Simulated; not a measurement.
## Single-point calculation, with input and output: MgO$_{2}$

The run: single-point calculation of MgO$_{2}$ (I4/mcm, 6 atoms in the cell). Method and program: DFT PBEsol, scalar-relativistic, plane waves, PAW, no spin polarisation.

The structure was built on a prototype by a generator; it need not be a known phase.

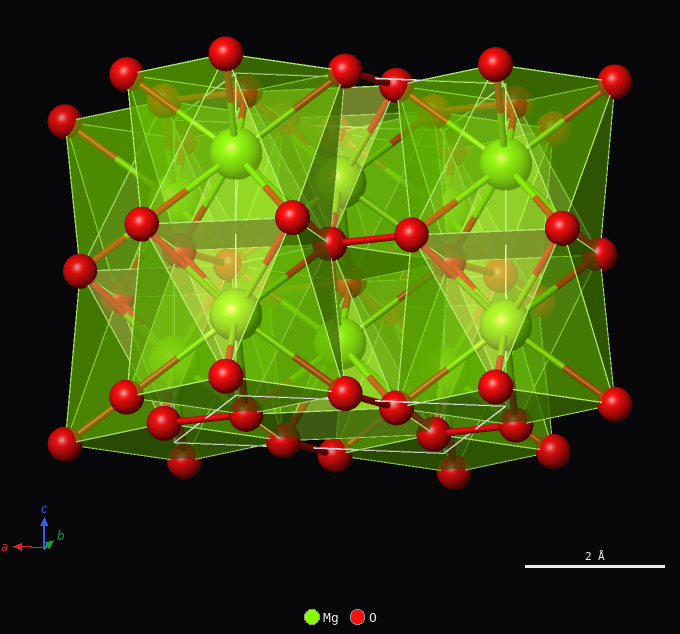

Figure 1. The structure as given in the input (polyhedral view of the cell 2 times as large as that of the calculation, set on its symmetry axes, seen at an oblique angle; polyhedra are completed across the faces of the cell).

Input
```yaml
crystal:
  lattice:
    - [-1.9963796991, 1.9963796991, 2.3620311235]
    - [1.9963796991, -1.9963796991, 2.3620311235]
    - [1.9963796991, 1.9963796991, -2.3620311235]
  atoms:
    - { symbol: Mg, position: [0.25, 0.25, 0.0] }
    - { symbol: Mg, position: [0.75, 0.75, 0.0] }
    - { symbol: O, position: [0.1235850122, 0.6235850122, 0.7471700244] }
    - { symbol: O, position: [0.6235850122, 0.8764149878, 0.5] }
    - { symbol: O, position: [0.8764149878, 0.3764149878, 0.2528299756] }
    - { symbol: O, position: [0.3764149878, 0.1235850122, 0.5] }
basis:
  ecutwfc: 420
kpoints:
  mp_grid: { grid: [8, 8, 8] }
  band_path:
    path:
      - [[0.0, 0.0, 0.0], [0.0, 0.0, 0.5], [0.25, 0.25, 0.25], [0.0, 0.5, 0.0], [0.0, 0.0, 0.0], [0.5, 0.5, -0.5], [0.42858915, 0.57141085, -0.42858915]]
      - [[-0.42858915, 0.42858915, 0.42858915], [0.0, 0.0, 0.0]]
      - [[0.0, 0.0, 0.5], [-0.3571783, 0.3571783, 0.5]]
      - [[0.5, 0.5, -0.3571783], [0.5, 0.5, -0.5]]
    npoints: 12
hamiltonian:
  xc: pbesol
scf:
  occupations: { method: gaussian, width: 0.02 }
  n_extra_bands: 6
output:
  forces: true
  stress: true
  eigenvalues: true
```

Machine: 2 threads of Intel Xeon @ 2.50GHz (Skylake/Cascade Lake), 189 GiB of memory available, shared host.

Launch command:
```bash
dft run input.yaml --threads 2 --pin off --max-ram 5120MiB --backend cpu --events-out ev --progress --plain --runs-dir out
```

Log
```
scf.n_extra_bands = 6 over 22 filled bands (N_el = 44.0): the run solves 28 bands
Engine: dft, x86_64-unknown-linux-gnu
Pseudopotentials: kind: paw
Pseudopotential: Mg, paw, valence charge 10, recommended cutoff 420 eV (normal), Mg.paw
Pseudopotential: O, paw, valence charge 6, recommended cutoff 420 eV (normal), O.paw
Functional definition: PBEsol
  exchange = pbesol_x
  correlation = pbesol_c
Crystal: 6 atoms, lattice volume = 37.656 Å³
Basis set: ecut = 420 eV, 739 PW (Γ), exchange–correlation on 50×50×50 points (8 copies of the dense FFT grid, shifted against one another)
Bands: 28, of which v1, the nominal top of the filled ones, is band 22 counted from 1 (21 counted from 0)
Symmetry: 16 space group operations
Space group: I4/mcm (ITA 140), of the structure as read, at distance tolerance 3.4e-5 Å
k-points: 59 of 512
Non-local potential: Mg, projectors of the file, l = 0: 3, l = 1: 2, l = 2: 1
Non-local potential: O, projectors of the file, l = 0: 2, l = 1: 2, l = 2: 1
PAW form: soft (Blöchl's): semilocal exchange-correlation on the pseudo side does not see the compensation charge
PAW frozen core: Mg, regenerated for the run's functional, and the local potential with it (the file was generated under x = pbe(κ = 0.804, μ = 0.2195149727645171), c = pbe(β = 0.06672455060314922))
PAW frozen core: O, regenerated for the run's functional, and the local potential with it (the file was generated under x = pbe(κ = 0.804, μ = 0.2195149727645171), c = pbe(β = 0.06672455060314922))
PAW one-centre angular grid: Mg, 110 points (default); XC on 64 Gauss nodes
PAW one-centre angular grid: O, 110 points (default); XC on 64 Gauss nodes
Initial density: superposition of atomic densities (neutral atoms: chi_scale 0, normalization atom), corrected by the library's trained network
Initial wavefunctions: pseudopotential atomic-orbital guess
Functional: x = pbesol(κ = 0.804, μ = 0.12345679012345678), c = pbesol(β = 0.046)
SCF iter   1: F=—  HF=-6063.571805 eV  |F-HF|=—  |Δ(HF+E_count)|=         —  Δρ=2.51e-2  dr2=1.52e-1  ethr=1.77e-3  ⟨swp⟩=6.1  Hψ=7617  notcnv=0
preconditioner: auto → none  [insulator: Δε(μ)=3.795 eV  Ē_g=19.199 eV  σ=0.020 eV  W_gap=1.00  n_scr=14 (ndim 8)  ℏωp=32.0 eV  f_vac=0.000  D(μ)=0.00/eV (n_scr^D=0)  ε∞_Penn≈3.8]
SCF iter   2: F=—  HF=-6063.521148 eV  |F-HF|=—  |Δ(HF+E_count)|=   5.07e-2  Δρ=4.88e-3  dr2=4.97e-3  ethr=3.45e-4  ⟨swp⟩=2.0  Hψ=2765  notcnv=0  defer=93
SCF iter   3: F=—  HF=-6063.520236 eV  |F-HF|=—  |Δ(HF+E_count)|=   9.11e-4  Δρ=1.42e-3  dr2=2.95e-4  ethr=1.13e-5  ⟨swp⟩=2.2  Hψ=2552  notcnv=0  defer=93
SCF iter   4: F=—  HF=-6063.520287 eV  |F-HF|=—  |Δ(HF+E_count)|=   5.09e-5  Δρ=1.52e-4  dr2=2.85e-6  ethr=6.70e-7  ⟨swp⟩=2.6  Hψ=2824  notcnv=0  defer=93
SCF iter   5: F=—  HF=-6063.520298 eV  |F-HF|=—  |Δ(HF+E_count)|=   1.13e-5  Δρ=2.65e-5  dr2=6.58e-8  ethr=6.49e-9  ⟨swp⟩=2.4  Hψ=2732  notcnv=0  defer=93
SCF iter   6: F=-6063.520299 eV  HF=-6063.520299 eV  |F-HF|=8.89e-10  |Δ(HF+E_count)|=   6.45e-8  Δρ=2.23e-6  dr2=1.07e-9  ethr=1.50e-10  ⟨swp⟩=6.7  Hψ=6992  notcnv=0
SCF 1 converged in 6 iterations: F = -6063.520299 eV  dr2 = 1.07e-9
  greatest PAW one-centre occupation: 1.001 electrons in one spin orbital (limit 2), on the Mg atom at site 1 (counted from 0), in its partial waves of l = 1
NSCF: frozen V_eff on 112 k-points
SCF converged after 6 iterations
Free energy (F): -6063.520299 eV
Harris-Foulkes:  -6063.520299 eV  (|F-HF|=8.89e-10)
Internal energy: -6063.520299 eV  (E = F + TS)
E sigma→0 (E₀):  -6063.520299 eV
Fermi energy:    16.757566 eV
--- Per-component energies (eV) ---
  E_band       = -409.678391
  E_kinetic    = 888.550192
  E_local      = -3197.127468  (includes V_loc(G=0)·N_el)
  E_nonlocal   = 388.588467
  E_hartree    = 1082.150660
  E_xc         = -360.740025
  E_vxc        = -464.526836  (∫ρ·V_xc dr)
  E_paw        = -1169.802188  (= ΣΔE_a)
  E_vpaw       = -189.473281  (= ΣTr[D̂ρ^β])
  E_aug_tail   = 0.009696  (compensation charges beyond the density's cutoff)
  E_ewald      = -3695.408509
  E_core_change = 0.258876  (= ΣΔE_core)
  E_smearing   = -0.000000  (= −TS)
  E_closure    = 0.000000  (closes the sum)
  Σ components = -6063.520299   (vs F -6063.520299, Δ=0.00e0)
--- Forces (eV/Å), atoms counted from 1 ---
  atom   1  Mg     0.00000000     0.00000000     0.00000000
  atom   2  Mg     0.00000000    -0.00000000     0.00000000
  atom   3  O      0.00049629     0.00049629     0.00000000
  atom   4  O     -0.00049629     0.00049629    -0.00000000
  atom   5  O     -0.00049629    -0.00049629     0.00000000
  atom   6  O      0.00049629    -0.00049629    -0.00000000
  max |Σ_I F_I| component: 6.51e-19 eV/Å
--- Stress (GPa, compression-positive) ---
       93.483075       0.000000       0.000000
        0.000000      93.483075       0.000000
       -0.000000      -0.000000      93.495865
  P = ⅓ Tr σ = 93.4873 GPa (934.873 kbar)
--- Band table (eV; the first three rows and the last of 59) ---
  k-point 0: bands = ["-58.9583", "-58.8916", "-26.1684", "-25.8808", "-25.8808", "-25.8654", "-25.8654", "-25.7947", "-11.0501", "-7.8137", "-1.7189", "-1.7189", "5.6405", "5.8626", "6.9658", "7.4358", "7.4358", "9.2750", "9.9623", "10.8948", "10.8948", "14.3066", "20.1581", "20.1581", "22.9164", "26.1534", "27.8683", "28.5887"]
  k-point 1: bands = ["-58.9572", "-58.8925", "-26.1722", "-25.8831", "-25.8827", "-25.8693", "-25.8638", "-25.7935", "-10.8954", "-7.9784", "-1.7502", "-1.6977", "4.6976", "5.8374", "6.6863", "7.3661", "8.8258", "9.7381", "9.9910", "10.7855", "11.3362", "13.9720", "19.4712", "20.1271", "23.2193", "26.1304", "27.4198", "28.4578"]
  k-point 2: bands = ["-58.9546", "-58.8947", "-26.1812", "-25.9258", "-25.8873", "-25.8599", "-25.8413", "-25.7906", "-10.4816", "-8.3296", "-2.0551", "-1.8244", "4.3934", "6.0131", "6.1565", "7.3804", "9.9712", "10.1105", "10.5292", "10.7595", "12.2034", "13.1643", "18.6799", "20.0404", "23.8829", "25.7985", "27.0935", "28.3701"]
  k-point 58: bands = ["-58.9437", "-58.9043", "-26.2279", "-25.9596", "-25.9596", "-25.8097", "-25.8097", "-25.7789", "-9.5179", "-8.8325", "-2.3881", "-2.3881", "3.8348", "6.6738", "6.9256", "7.6901", "7.7827", "7.7827", "10.5790", "13.1554", "13.1554", "14.8354", "19.9185", "19.9185", "26.7078", "27.5547", "27.6564", "27.8550"]
```

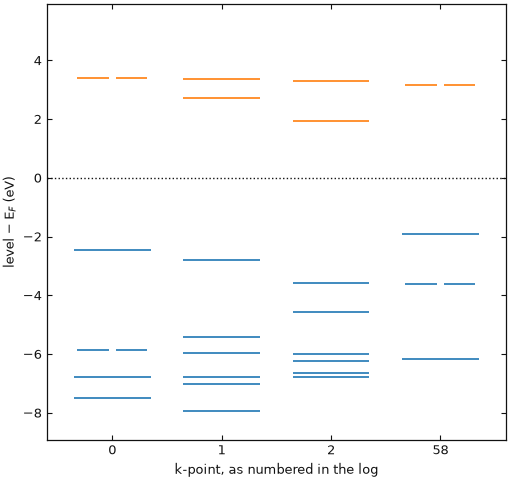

Figure 2. Kohn–Sham levels near the Fermi level (dotted) at the few k-points that the log prints; levels within 0.02 eV of each other stand side by side. Among these points the highest filled and lowest empty levels are 3.84 eV apart, which is the gap on the mesh.

Results in brief

| quantity | value |
| --- | --- |
| outcome | converged |
| space group (tolerance 0.01 Å) | I4/mcm (140) |
| electrons treated | 44 |
| free energy | −6063.5203 eV |
| Fermi energy | 16.758 eV |
| gap on the k-point mesh | 3.84 eV |
| gap on the band path | 3.84 eV |
| pressure | 93.49 GPa |
| largest force (length of the vector) | 0.001 eV/Å |
| wall time | 5.5 s (CPU time 10 s) |
| peak memory | 0.35 GiB |

Remarks

The cell is under a pressure of 93 GPa at this level, so it is not at its equilibrium volume.
